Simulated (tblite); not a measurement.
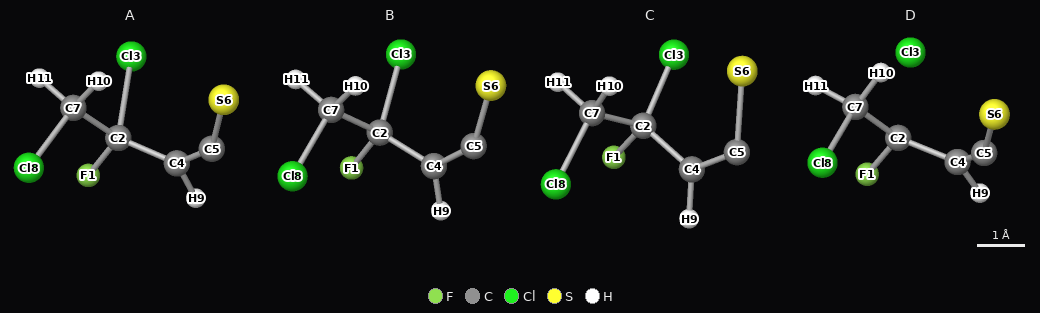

4 geometries from one relaxation of C$_{4}$H$_{3}$Cl$_{2}$FS (charge −1, multiplicity 2), in shuffled order. Style: ball-and-stick. Shown at a tilt.

Method: tblite, GFN2-xTB geometry optimisation, gas phase. 

### Put them in the order of the run, from the start to the converged end.

C, B, A, D. They are steps 0, 19, 26, 78, at +21.7 kcal/mol, +3.97 kcal/mol, +1.34 kcal/mol relative to the last. The atom that moves furthest after the best rigid fit is S6 (1.39 Å). Largest moves by element: S 1.39 Å, H 1.02 Å, Cl 0.87 Å, F 0.41 Å, C 0.34 Å. Among the contacts that change: Cl3–S6 2.890 → 4.767 Å, C2–Cl3 1.748 → 2.238 Å, Cl3–C4 2.715 → 3.040 Å, C5–S6 1.806 → 1.595 Å. Bond angles that change, for instance: C4–C5–S6 119.6° → 152.7°, C4–C2–C7 111.4° → 121.7°, F1–C2–C4 106.8° → 114.3°. Groups turn about C4–C5 by about 20°. Over 78 geometry steps the energy falls by 21.7 kcal/mol.

The GFN2-xTB geometry optimisation behind this (11 atoms in its input) took 0.65 s (wall time) on one thread of Arm Neoverse V1, with a peak memory of 0.18 GiB. The host was shared, so the time is rough.
